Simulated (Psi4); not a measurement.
A ladder of methods for AlH2I (SMILES [AlH2][I])

The species is AlH2I (4 atoms), meant as a singlet with charge 0. As SMILES, `[AlH2][I]`. Geometry: optimised at PBE0/def2-TZVP.

Each level gives the dipole moment (D). The values are calculated.

```
                                                 level                    kind  program  value (D)  CPU time
   PBE-D4/def2-TZVPP (density fitting, core potential)                     GGA     Psi4       0.84      50 s
r2SCAN-D4/def2-TZVPP (density fitting, core potential)                meta-GGA     Psi4       0.93   1.9 min
 B3LYP-D4/def2-TZVPP (density fitting, core potential)           global hybrid     Psi4       0.98      57 s
  PBE0-D4/def2-TZVPP (density fitting, core potential)           global hybrid     Psi4       0.99      55 s
  wB97M-V/def2-TZVPP (density fitting, core potential)  range-separated hybrid     Psi4       1.09   2.3 min
```

The values span 0.84 to 1.09 D. Magnitudes only. CPU times are rough (shared hosts): they show what a rung costs within a factor of a few.

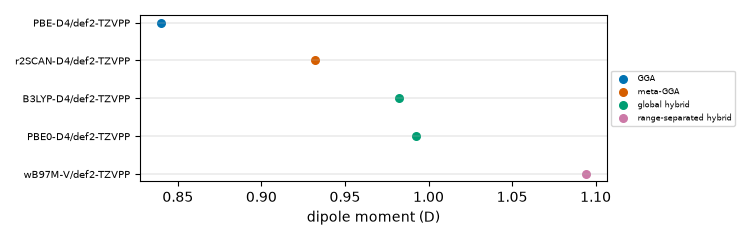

The values of the table, level by level.

Cost: 5 timed runs behind this (inputs of 4 atoms) needed 35 to 68 s of wall time each (median 39 s), on 2 threads of AMD EPYC (Zen 3). The machines were shared, so the times are rough.
